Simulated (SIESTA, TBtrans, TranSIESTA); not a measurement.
# 11 atomic layers of ZnSe(001), Se-terminated, between Al(100) leads (relaxed at zero bias, lead layers held): electron transport, part 2 of 4

A study of how the conductance of 11 atomic layers of ZnSe(001), Se-terminated, between Al(100) leads (relaxed at zero bias, lead layers held) changes with the level of theory. The current runs along the third cell vector; the first and last atoms are layers of the leads.

SIESTA 5.4.2, TranSIESTA 5.4.2 and TBtrans 5.4.2; PBE, numerical atomic orbitals (DZP), PseudoDojo norm-conserving files converted to PSML; other levels are named step by step (the session's first sound run).

So far. Step 2 (Relaxation with the leads held): The path lists 10 of the run's 11 geometries; the energy of the last one is missing from the table. From the first geometry to the last the energy changes by -2.45 eV. Step 3 (The electrode): SIESTA lists orbital radii in bohr. The longest on the lead's atoms, 7.97 bohr, is 4.22 Å, so two such orbitals overlap up to 8.43 Å; the nearest atoms of layers two apart are 10.30 Å apart.

### 4. The junction at zero bias

This step: PBE, numerical atomic orbitals (DZP), PseudoDojo norm-conserving files converted to PSML; open system by non-equilibrium Green functions (TranSIESTA 5.4.2).

System of this step: 11 atomic layers of ZnSe(001), Se-terminated, between Al(100) leads as built, then relaxed. The cell holds 37 atoms: 26 Al, 6 Se and 5 Zn. Cell: a = 4.040 Å, b = 4.040 Å, c = 41.562 Å, α = 90.0°, β = 90.0°, γ = 90.0°. Regions: left electrode layer, 8 atoms (8 Al); scattering region, 21 atoms (10 Al, 6 Se and 5 Zn); right electrode layer, 8 atoms (8 Al). The structure's axis is c.

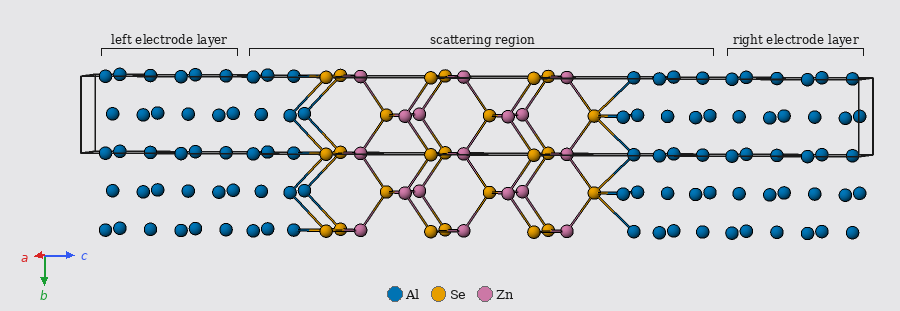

The cell of this step (aluminium blue, selenium orange, zinc pink). 1×2×1 cells are drawn. Some periodic images of atoms are drawn too.

Now the junction itself. A periodic cycle gives a start, then the density is found from Green functions with open boundaries, summed on a complex contour that starts below the deepest valence shell.

DEV.fdf

```
SystemLabel DEV
NumberOfAtoms 37
NumberOfSpecies 3
%block ChemicalSpeciesLabel
  1 13 Al
  2 34 Se
  3 30 Zn
%endblock ChemicalSpeciesLabel
LatticeConstant 1.0 Ang
%block LatticeVectors
  4.040000 0.000000 0.000000
  0.000000 4.040000 0.000000
  0.000000 0.000000 41.561637
%endblock LatticeVectors
AtomicCoordinatesFormat Ang
%block AtomicCoordinatesAndAtomicSpecies
  0.000000 0.000000 1.010000 1
  2.020000 2.020000 1.010000 1
  2.020000 0.000000 3.030000 1
  0.000000 2.020000 3.030000 1
  0.000000 0.000000 5.050000 1
  2.020000 2.020000 5.050000 1
  2.020000 0.000000 7.070000 1
  0.000000 2.020000 7.070000 1
  -0.000000 0.000000 8.907755 1
  2.020000 2.020000 8.955792 1
  2.020000 0.000000 10.690767 1
  0.000000 2.020000 10.875821 1
  -0.000000 0.000000 12.803717 2
  2.020000 0.000000 14.260824 3
  2.020000 2.020000 15.642280 2
  0.000000 2.020000 17.021213 3
  -0.000000 -0.000000 18.398344 2
  2.020000 -0.000000 19.772836 3
  2.020000 2.020000 21.148018 2
  -0.000000 2.020000 22.525328 3
  0.000000 0.000001 23.905382 2
  2.020000 0.000000 25.289018 3
  2.020000 2.020000 26.749376 2
  2.020000 -0.000000 28.864421 1
  0.000000 2.020000 28.678355 1
  -0.000000 -0.000000 30.613083 1
  2.020000 2.020000 30.666265 1
  2.020000 -0.000000 32.543617 1
  0.000000 2.020000 32.548880 1
  0.000000 0.000000 34.491637 1
  2.020000 2.020000 34.491637 1
  2.020000 0.000000 36.511637 1
  0.000000 2.020000 36.511637 1
  0.000000 0.000000 38.531637 1
  2.020000 2.020000 38.531637 1
  2.020000 0.000000 40.551637 1
  0.000000 2.020000 40.551637 1
%endblock AtomicCoordinatesAndAtomicSpecies
XC.Functional GGA
XC.Authors PBE
PAO.BasisSize DZP
PAO.EnergyShift 0.01 Ry
PAO.SplitNorm 0.15
Mesh.Cutoff 300 Ry
ElectronicTemperature 300 K
Spin non-polarized
MaxSCFIterations 200
SCF.MustConverge true
SCF.DM.Tolerance 0.002
SCF.H.Tolerance 0.03 eV
TS.SCF.DM.Tolerance 0.0001
TS.SCF.H.Tolerance 2.205e-04 Ry
SCF.Mixer.Method Pulay
SCF.Mixer.Weight 0.05
SCF.Mixer.History 10
WriteMullikenPop 1
%block kgrid.MonkhorstPack
  6 0 0 0.0
  0 6 0 0.0
  0 0 2 0.0
%endblock kgrid.MonkhorstPack
%block TS.Elecs
  Left
  Right
%endblock TS.Elecs
%block TS.Elec.Left
  HS ELEC.TSHS
  DM-init bulk
  chemical-potential Left
  semi-inf-direction -A3
  electrode-position 1
  bulk true
  Eta 0.0001 eV
  Out-of-core true
  tbt.Out-of-core false
%endblock TS.Elec.Left
%block TS.Elec.Right
  HS ELEC.TSHS
  DM-init bulk
  chemical-potential Right
  semi-inf-direction +A3
  electrode-position end -1
  bulk true
  Eta 0.0001 eV
  Out-of-core true
  tbt.Out-of-core false
%endblock TS.Elec.Right
%block TS.ChemPots
  Left
  Right
%endblock TS.ChemPots
%block TS.ChemPot.Left
  mu V/2
  contour.eq
    begin
      C-Left
      T-Left
    end
%endblock TS.ChemPot.Left
%block TS.Contour.C-Left
  part circle
  from -150.0 eV + V/2 to -10 kT + V/2
  points 40
  method g-legendre
%endblock TS.Contour.C-Left
%block TS.Contour.T-Left
  part tail
  from prev to inf
  points 10
  method g-fermi
%endblock TS.Contour.T-Left
%block TS.ChemPot.Right
  mu -V/2
  contour.eq
    begin
      C-Right
      T-Right
    end
%endblock TS.ChemPot.Right
%block TS.Contour.C-Right
  part circle
  from -150.0 eV - V/2 to -10 kT - V/2
  points 40
  method g-legendre
%endblock TS.Contour.C-Right
%block TS.Contour.T-Right
  part tail
  from prev to inf
  points 10
  method g-fermi
%endblock TS.Contour.T-Right
TS.Elecs.Neglect.Principal true
TS.Contours.Eq.Pole 2.5 eV
%block TS.Contours.nEq
  neq
%endblock TS.Contours.nEq
%block TS.Contour.nEq.neq
  part line
  from -|V|/2 - 5 kT to |V|/2 + 5 kT
  delta 0.02 eV
  method mid-rule
%endblock TS.Contour.nEq.neq
Diag.ParallelOverK true
SaveElectrostaticPotential true
DM.UseSaveDM true
SolutionMethod transiesta
TS.Voltage 0 eV
TS.SCF.dQ.Converge false
TS.Contours.nEq.Eta 0.005 eV
```

Launch:

```bash
OMP_NUM_THREADS=1 mpirun -n 4 siesta DEV.fdf > dzp.scf0.out
```

Log:

```text
[set-up: chosen lines alone; mixer, timer, moment and ruler lines and repeats of a warning are left out throughout]
                           *  WELCOME TO SIESTA  *
reinit: Reading from file DEV.fdf
reinit: System Label: DEV
Semicore shell(s) with 10 electrons included in the valence for Se
Semicore shell(s) with  8 electrons included in the valence for Zn
# WARNING: This information might be incomplete!
siesta: System type = bulk
initatomlists: Number of atoms, orbitals, and projectors:     37   541   666
redata: Spin configuration                          = none
redata: Mesh Cutoff                                 =   300.0000 Ry
redata: Max. number of SCF Iter                     =      200
Total number of electrons:   274.000000
siesta: k-grid: Number of k-points = 46
Electrode: Left has very few k-points in the semi-infinite direction, at least 20 is recommended.
ts: Voltage                                         =    0.0000 Volts
ts: Electronic temperature                          =  300.000000 K
ts: Solution method                                 =    BTD
ts:           >> Electrodes <<
ts: >> Left
ts:   Semi-infinite direction for electrode         = negative wrt. E3
ts:   Chemical shift                                =    0.000000 eV
ts:   Electronic temperature                        =  300.000000 K
ts:   Bulk H, S in electrode region                 =    T
ts: >> Right
ts:   Semi-infinite direction for electrode         = positive wrt. E3
ts:   Chemical shift                                =    0.000000 eV
ts:   Electronic temperature                        =  300.000000 K
ts:   Bulk H, S in electrode region                 =    T
ts:            >> Residual contour <<
ts:    Number of poles                              =   16
ts:          >> Equilibrium contour <<
 Left principal cell is perfect!
 Right principal cell is perfect!
Attempting to read DM, EDM from TSDE file... Failed...
Attempting to read DM from file... Failed...
transiesta: Initialization run using siesta
InitMesh: MESH = 48 x 48 x 450 = 1036800
InitMesh: Mesh cutoff (required, used) =   300.000   323.998 Ry
[...]
iscf     Eharris(eV)        E_KS(eV)     FreeEng(eV)     dDmax    Ef(eV) dHmax(eV)
   scf:    1    44028.899871   -18604.286282   -18604.408048  1.573515 -1.346841**********
   scf:    2   521799.985926    98025.939261    98025.927900 77.958331-78.502775**********
   scf:    3   -28280.890467    25507.191362    25507.171981 76.440207-19.647907**********
   scf:    4    18706.805763    22083.611671    22083.597720  0.347952-17.631754**********
   scf:    5    22116.607400    22092.428057    22092.410344  0.184761-18.577842**********
   scf:    6    22757.761634    22418.521445    22418.500152  0.163457-19.313439**********
   scf:    7   -27211.150466   -43052.508427   -43052.542616  3.192480  2.556793665.344468
   scf:    8  1352951.843408   432398.621979   432398.612338 52.073012 28.261487**********
   scf:    9  1111428.572486   748809.284159   748809.110677230.593236 42.712586**********
   scf:   10   158900.955085   430569.467659   430569.458532233.420574 27.661137**********
   scf:   11   717233.972529   567674.378380   567674.233854  9.144608 27.723345**********
   scf:   12   260708.949369   406934.582150   406934.578419 24.115270 22.122591**********
[... 157 further cycles ...]
ts-scf:  100   -50376.688885   -50376.728087   -50376.728087  0.002506 -4.867839  0.046575
ts-q:         D        E1        C1        E2        C2         dQ
ts-q:   224.288    21.607     1.889    21.607     2.196 -0.198E-01
ts-scf:  101   -50376.744973   -50376.735959   -50376.735959  0.000640 -4.867839  0.025982
ts-q:   224.289    21.607     1.888    21.607     2.197 -0.191E-01
ts-scf:  102   -50376.743460   -50376.739236   -50376.739236  0.001042 -4.867839  0.003793
ts-q:   224.289    21.607     1.887    21.607     2.198 -0.184E-01
ts-scf:  103   -50376.747666   -50376.742987   -50376.742987  0.000882 -4.867839  0.013149
ts-q:   224.289    21.607     1.887    21.607     2.198 -0.187E-01
ts-scf:  104   -50376.733943   -50376.738657   -50376.738657  0.000201 -4.867839  0.004080
ts-q:   224.289    21.607     1.887    21.607     2.198 -0.187E-01
ts-scf:  105   -50376.740062   -50376.739349   -50376.739349  0.000172 -4.867839  0.004598
ts-q:   224.289    21.607     1.886    21.607     2.199 -0.189E-01
ts-scf:  106   -50376.738414   -50376.739018   -50376.739018  0.000384 -4.867839  0.008507
ts-q:   224.289    21.607     1.886    21.607     2.199 -0.189E-01
ts-scf:  107   -50376.738655   -50376.738889   -50376.738889  0.000094 -4.867839  0.005858
ts-q:   224.289    21.607     1.886    21.607     2.199 -0.187E-01
ts-scf:  108   -50376.745380   -50376.741973   -50376.741973  0.000108 -4.867839  0.001965
ts-q:   224.290    21.607     1.886    21.607     2.198 -0.190E-01
ts-scf:  109   -50376.735150   -50376.738764   -50376.738764  0.000197 -4.867839  0.005808
ts-q:   224.290    21.607     1.886    21.607     2.199 -0.188E-01
ts-scf:  110   -50376.743372   -50376.740953   -50376.740953  0.000110 -4.867839  0.002149
ts-q:   224.290    21.607     1.886    21.607     2.199 -0.187E-01
ts-scf:  111   -50376.744536   -50376.742649   -50376.742649  0.000043 -4.867839  0.001013
SCF Convergence by DM+H criterion
max |DM_out - DM_in|         :     0.0000431012
max |H_out - H_in|      (eV) :     0.0010128012
     Q(TS) - Q(dev)          :    -0.0186823232
SCF cycle converged after 111 iterations
[...]
siesta: E_KS(eV) =           -49861.3030
[...]
Max    0.883966    constrained
[...]
Max    0.883966    constrained
[...]
transiesta: Charge distribution, target =    274.00000
Total charge                  [Q]  :    273.98132
Device                        [D]  :    224.28978
Left                          [E1] :    21.60729
Left                 / device [C1] :     1.88555
Right                         [E2] :    21.60729
Right                / device [C2] :     2.19869
Other                         [O]  :      2.39271
Excess charge                [dQ]  : -1.86823E-02
[...]
siesta: Final energy (eV):
siesta:  Band Struct. =   -9011.453601
siesta:       Kinetic =   26070.092227
siesta:       Hartree =  192898.551208
siesta:         Edftu =       0.000000
siesta:       Eso     =       0.000000
siesta:    Ext. field =       0.000000
siesta:         Exch. =   -7314.887580
siesta:         Corr. =    -475.878257
siesta:     Bulk bias =       0.000000
siesta:   Exch.-corr. =   -7790.765837
siesta:  Ion-electron = -413871.237665
siesta:       Ion-ion =  152832.057117
siesta:       Ekinion =       0.000000
siesta: D3 dispersion =       0.000000
siesta:         Total =  -49861.302950
ts:         E-dN  =       0.000000
ts:     Band Stru =   -8588.105667
ts:       Kinetic =   25715.110767
ts:      Ion-elec = -414031.695903
ts:         Total =  -50376.742649
siesta:         Fermi =      -4.867839
[...]
WARNING: BASIS_ENTHALPY and BASIS_HARRIS_ENTHALPY files are deprecated. They will be removed in future releases.
[...]
Job completed
Job completed
```

Elapsed: 37 min, on 4 MPI ranks of Arm Neoverse V1, shared host; peak memory 2 GiB.

This step gave:

| Quantity | Value |
| --- | --- |
| orbitals | 541 |
| excess charge of the open region | -0.0187 e |

The open region is not held to a fixed charge; it ends 0.019 electron under neutrality, which is small.

### 5. Transmission at zero bias

This step: PBE, numerical atomic orbitals (DZP), PseudoDojo norm-conserving files converted to PSML; open system by non-equilibrium Green functions (TBtrans 5.4.2).

With the Hamiltonian fixed, the transmission follows on an energy grid along the real axis; no further self-consistency is needed.

TBT.fdf

```
TS.Voltage 0 eV
%block TBT.k
  12 0 0 0.0
  0 12 0 0.0
  0 0 1 0.0
%endblock TBT.k
%block TBT.Contour.line
  from -0.62 eV to 0.62 eV
  delta 0.04 eV
  method mid-rule
%endblock TBT.Contour.line
TBT.T.Bulk true
TBT.DOS.Gf true
TBT.T.Eig 0
TBT.Elecs.Eta 0.0001 eV
%include DEV.fdf
```

Launch:

```bash
OMP_NUM_THREADS=1 mpirun -n 4 tbtrans TBT.fdf > dzp.tbt0.out
```

Log:

```text
[set-up: chosen lines alone; mixer, timer, moment and ruler lines and repeats of a warning are left out throughout]
                           *  WELCOME TO TBtrans  *
reinit: Reading from file TBT.fdf
reinit: System Label: DEV
tbt: Number of transport k-points = 74
tbt: Electronic temperature (reference)             =  300.0000 K
tbt: No applied bias
tbt:           >> Electrodes <<
tbt: >> Left
tbt:   Chemical shift                               =    0.000000 eV
tbt:   Electronic temperature                       =  300.000000 K
tbt:   Electrode self-energy imaginary Eta          =  0.1000E-03 eV
tbt: >> Right
tbt:   Chemical shift                               =    0.000000 eV
tbt:   Electronic temperature                       =  300.000000 K
tbt:   Electrode self-energy imaginary Eta          =  0.1000E-03 eV
ts:              >> TBtrans contour <<
 Left principal cell is perfect!
 Right principal cell is perfect!
Region (21): [A]-device
  [ 9 -- 29 ]
  [ 1 -- 8 ]
  [ 9 -- 14 ]
  [ 30 -- 37 ]
  [ 23 -- 29 ]
Region (4): [TRI] device region
tbt: [memory] sum of electrode and sparse: 22.729 MB
tbt: Estimated file size of DEV.TBT.nc: 4.769 MB
[...]
Currents (ensure entire Fermi function window):
Left -> Right, V [V] / I [A]:  0.00000     V /  0.00000     A
Left -> Right, V [V] / P [W]:  0.00000     V /  0.00000     W
```

Wall time 86 s (4 MPI ranks); peak memory 0.26 GiB.

Numbers from this step:

```
transmission at the Fermi level : 0.003288
open channels of the lead       : 3.173
conductance                     : 0.003455 G₀
conductance per area            : 1.64e12 S/m²
```

One spin. The transmission by energy, zero at the Fermi level:

```
energy (eV)  transmission
     -0.600       0.00213
     -0.520       0.00252
     -0.440       0.00920
     -0.400       0.00960
     -0.320       0.00713
     -0.240       0.00566
     -0.160       0.00401
     -0.120       0.00336
     -0.040       0.00413
      0.000       0.00329
      0.040       0.00339
      0.120       0.00301
      0.160       0.00242
      0.240        0.0135
      0.320       0.00623
      0.400       0.00749
      0.440        0.0109
      0.480        0.0125
      0.520        0.0121
      0.600        0.0123
```

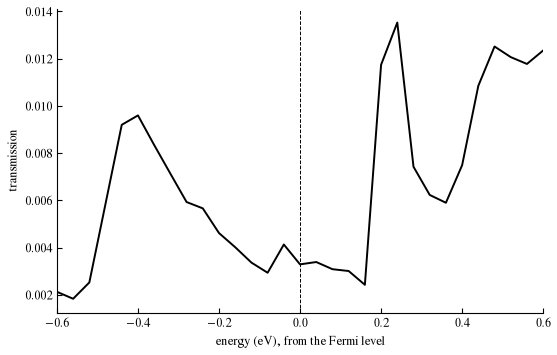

Transmission, plotted against energy.

At the mean Fermi level; k in fractions of b1, b2. Transmission by k, the first 40 of 74 rows:

```
      k1       k2    weight         t
 -0.4167        0   0.01389   5.42e-4
 -0.3333        0   0.01389  0.004235
   -0.25        0   0.01389  0.002909
 -0.1667        0   0.01389  0.002161
-0.08333        0   0.01389   0.04743
       0        0  0.006944    0.1461
     0.5        0  0.006944   2.66e-8
 -0.4167  0.08333   0.01389   5.52e-4
 -0.3333  0.08333   0.01389  0.004641
   -0.25  0.08333   0.01389  0.001528
 -0.1667  0.08333   0.01389   7.76e-4
-0.08333  0.08333   0.01389  0.009029
       0  0.08333   0.01389   0.04784
 0.08333  0.08333   0.01389  0.009029
  0.1667  0.08333   0.01389   7.76e-4
    0.25  0.08333   0.01389  0.001528
  0.3333  0.08333   0.01389  0.004641
  0.4167  0.08333   0.01389   5.52e-4
     0.5  0.08333   0.01389   8.11e-6
 -0.4167   0.1667   0.01389   6.78e-6
 -0.3333   0.1667   0.01389   3.27e-5
   -0.25   0.1667   0.01389   9.11e-5
 -0.1667   0.1667   0.01389   1.48e-4
-0.08333   0.1667   0.01389  0.001229
       0   0.1667   0.01389  0.002214
 0.08333   0.1667   0.01389  0.001229
  0.1667   0.1667   0.01389   1.48e-4
    0.25   0.1667   0.01389   9.11e-5
  0.3333   0.1667   0.01389   3.27e-5
  0.4167   0.1667   0.01389   6.78e-6
     0.5   0.1667   0.01389   1.31e-5
 -0.4167     0.25   0.01389   1.79e-5
 -0.3333     0.25   0.01389   1.73e-4
   -0.25     0.25   0.01389   4.53e-5
 -0.1667     0.25   0.01389   8.60e-5
-0.08333     0.25   0.01389  0.001011
       0     0.25   0.01389  0.003125
 0.08333     0.25   0.01389  0.001011
  0.1667     0.25   0.01389   8.60e-5
    0.25     0.25   0.01389   4.53e-5
```

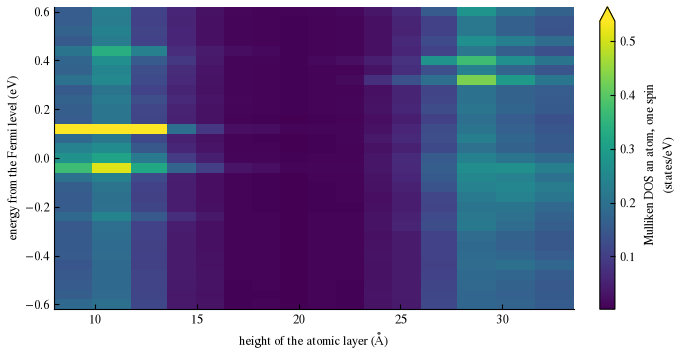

Mulliken DOS an atom, one spin over height of the atomic layer and energy from the Fermi level.

One spin. Table of open channels of the lead by energy, zero at the Fermi level:

```
energy (eV)  open channels of the lead
     -0.600                       3.06
     -0.520                       3.01
     -0.400                       3.06
     -0.320                       3.14
     -0.240                       3.20
     -0.120                       3.26
     -0.040                       3.31
      0.000                       3.17
      0.040                       3.23
      0.120                       3.17
      0.240                       3.13
      0.320                       3.35
      0.400                       3.35
      0.520                       3.55
      0.600                       3.66
```

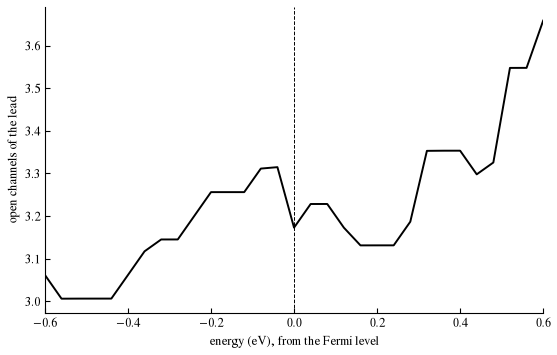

Open channels of the lead, plotted against energy.

One spin; device region. Table of density of states, device by energy, zero at the Fermi level; read off at these points:

```
energy (eV)  density of states, device (states/eV)
     -0.600                                   2.16
     -0.520                                   2.05
     -0.400                                   2.10
     -0.320                                   2.07
     -0.240                                   2.50
     -0.120                                   2.56
     -0.040                                   4.21
      0.000                                   3.06
      0.040                                   2.49
      0.120                                   7.78
      0.240                                   2.28
      0.320                                   3.44
      0.400                                   3.30
      0.520                                   2.25
      0.600                                   2.57
```

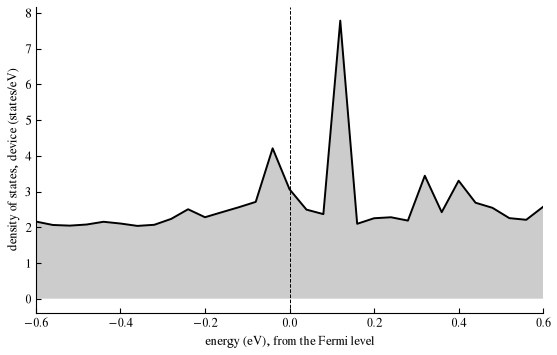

Density of states, device, plotted against energy.

The conductance is 0.00345 G0. By hand: With G0 = 2e²/h = 77.48 µS, G = 0.00345 × 77.48 µS = 0.268 µS, a resistance of 3.74 MΩ a cell. Per area that is a resistance of 0.610 Ω µm². The largest transmission lies at normal incidence, 0.15.

### 6. The junction at zero bias, case periodic cell

This step: PBE, numerical atomic orbitals (DZP), PseudoDojo norm-conserving files converted to PSML; periodic run of the junction (SIESTA 5.4.2).

Changed here: periodic cell. A periodic run needs no contour and no self-energies in its cycle; at zero bias it agrees with the open one where the leads screen well.

Edit DEV.fdf of step 4 so:

```diff
@@ -64,6 +64,4 @@
 SCF.MustConverge true
-SCF.DM.Tolerance 0.002
-SCF.H.Tolerance 0.03 eV
-TS.SCF.DM.Tolerance 0.0001
-TS.SCF.H.Tolerance 2.205e-04 Ry
+SCF.DM.Tolerance 0.0001
+SCF.H.Tolerance 0.001 eV
 SCF.Mixer.Method Pulay
@@ -161,5 +159,3 @@
 DM.UseSaveDM true
-SolutionMethod transiesta
-TS.Voltage 0 eV
-TS.SCF.dQ.Converge false
-TS.Contours.nEq.Eta 0.005 eV
+SolutionMethod diagon
+TS.HS.Save true
```

Launch:

```bash
OMP_NUM_THREADS=1 mpirun -n 4 siesta DEV.fdf > periodic.scf0.out
```

Log:

```text
[...]
initatomlists: Number of atoms, orbitals, and projectors:     37   541   666
siesta: k-grid: Number of k-points = 46
Attempting to read DM from file... Failed...
InitMesh: MESH = 48 x 48 x 450 = 1036800
[...]
iscf     Eharris(eV)        E_KS(eV)     FreeEng(eV)     dDmax    Ef(eV) dHmax(eV)
[...]
scf:   46   -49858.573563   -49858.573563   -49858.601688  0.000030 -3.518804  0.004148
   scf:   47   -49858.573562   -49858.573562   -49858.601688  0.000076 -3.518772  0.002632
   scf:   48   -49858.573562   -49858.573562   -49858.601688  0.000037 -3.518719  0.001313
   scf:   49   -49858.573563   -49858.573563   -49858.601688  0.000017 -3.518684  0.000922
[...]
SCF Convergence by DM+H criterion
max |DM_out - DM_in|         :     0.0000166358
max |H_out - H_in|      (eV) :     0.0009218928
SCF cycle converged after 49 iterations
siesta:         Total =  -49858.573563
siesta:         Fermi =      -3.518684
Job completed
```

Wall time 9.8 min (4 MPI ranks); peak memory 2 GiB.

Counted from each run's Fermi level, the end layer's on-site energies lie 0.11 eV from those of the bulk electrode, a step that scatters a little.

[end of part 2 of 4]

[Logs are printed without paths, hosts, clocks, repeated set-up lines and the standing remarks that a program may print on its own settings, such as how far it seeks lower states.]

[Hosts, paths, dates, database ids (printed as entryN), source tags and the programs' standing remarks are cut or masked in the printed files.]

[The hand estimate by Mott's formula is printed only where it lies within 25 % of the full integral.]
